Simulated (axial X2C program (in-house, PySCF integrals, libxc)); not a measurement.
# AcBr: relativistic diatomic calculation

System: AcBr, single determinant with M_S = 0 and |Λ| = 0.
Method: PBE, spin-free X2C-1e, Ac dyall-cv3z, Br dyall-cv3z (cores contracted) (axial X2C program (in-house, PySCF integrals, libxc)).

**Output**
```
spin-free X2C-1e  PBE
basis functions 304  fitting functions 1517  grid points 5803
iter        total energy     max residual
   1     -28318.327483075     2.47e-01
   2     -28318.331967885     5.90e-03
   3     -28318.328944051     1.02e-02
   4     -28318.333017922     1.54e-03
   5     -28318.333068936     2.47e-04
   6     -28318.333070150     1.27e-04
   7     -28318.333070787     1.35e-05
   8     -28318.333070793     7.33e-06
   9     -28318.333070796     8.89e-07
  10     -28318.333070796     1.98e-07
converged
one-electron -39755.59318580  Coulomb 11394.91375845  exact exchange 0.00000000  xc functional -549.74667937  nuclear repulsion 592.09303593
```

**The points of the curve**

| R (Å) | E (hartree) | dipole (D; origin at the first atom, positive when the second is positive) | highest filled (eV) | lowest empty (eV) |
| --- | --- | --- | --- | --- |
| 2.422 | −28318.300090 | −1.91 | −3.62 | −2.24 |
| 2.533 | −28318.319710 | −2.28 | −3.71 | −2.36 |
| 2.617 | −28318.327897 | −2.60 | −3.77 | −2.45 |
| 2.700 | −28318.332008 | −2.94 | −3.84 | −2.54 |
| 2.784 | −28318.333071 | −3.30 | −3.92 | −2.63 |
| 2.881 | −28318.331535 | −3.75 | −4.00 | −2.74 |
| 2.979 | −28318.327876 | −4.22 | −4.09 | −2.85 |
| 3.104 | −28318.321200 | −4.86 | −4.20 | −2.99 |
| 3.257 | −28318.311343 | −5.66 | −4.33 | −3.15 |
| 3.480 | −28318.295880 | −6.85 | −4.52 | −3.37 |
| 3.786 | −28318.275325 | −8.47 | −4.73 | −3.63 |
| 4.176 | −28318.252853 | −10.33 | −4.84 | −3.89 |

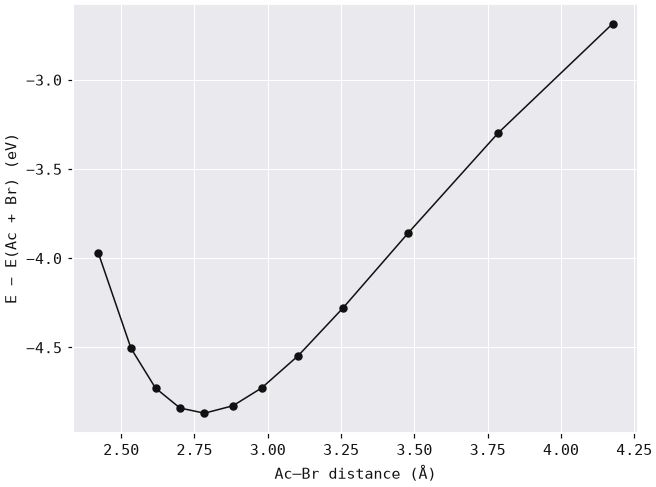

Figure 1. Energy at 12 bond lengths, for one set of occupations held fixed; the line joins the points. A polynomial of degree 6 through 9 points gives rₑ = 2.778 Å, ωₑ = 203.4 cm⁻¹, ωₑxₑ = 0.42 cm⁻¹ and Bₑ = 0.03731 cm⁻¹. The minimum lies 4.87 eV below Ac + Br, each computed as one determinant at the same level.

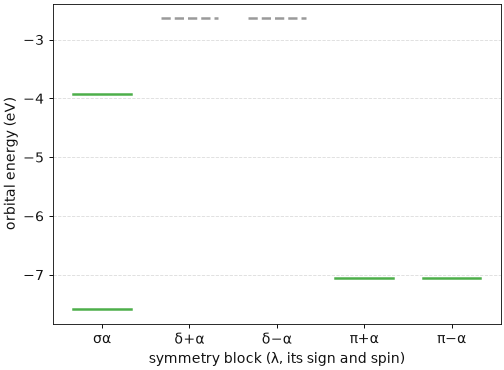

Figure 2. Orbital energies near the frontier at 2.78 Å, filled (solid) and empty (dashed); a label such as π−α means λ = −1 and α spin, and the β levels equal the α ones. The highest filled orbital (σα; 80 % Ac s, 14 % Ac d) lies at −3.92 eV, the lowest empty one (δ−α; 100 % Ac d) at −2.63 eV.

**Input file**
```
{"zs": [89, 35], "q": 0, "bas": ["dyall-cv3z", "dyall-cv3z"], "levels": ["PBE0", "HF", "PBE", "r2SCAN", "PBE50"], "cc": true, "r0": 3.0, "thr": -2.0, "nmax": 140}
```

The line is the task of a batch: nuclear charges, charge, bases, the levels to run, a first guess of the distance and further settings. This report covers PBE without spin-orbit coupling. The log is that of the reference distance 2.784 Å.

The run was one of a batch that the task file lists, launched with:
```bash
python <driver script> task.json out
```

**Results in brief**

```tsv
quantity	value
outcome	converged
bond length rₑ	2.778 Å
ωₑ	203.4 cm⁻¹
energy at the minimum	−28318.33308 hartree
depth below the fragments	4.87 eV
hardware	2 threads of Arm Neoverse V2, 24 GiB of memory available, shared host
wall time	4.8 s (CPU time 9.5 s)
```
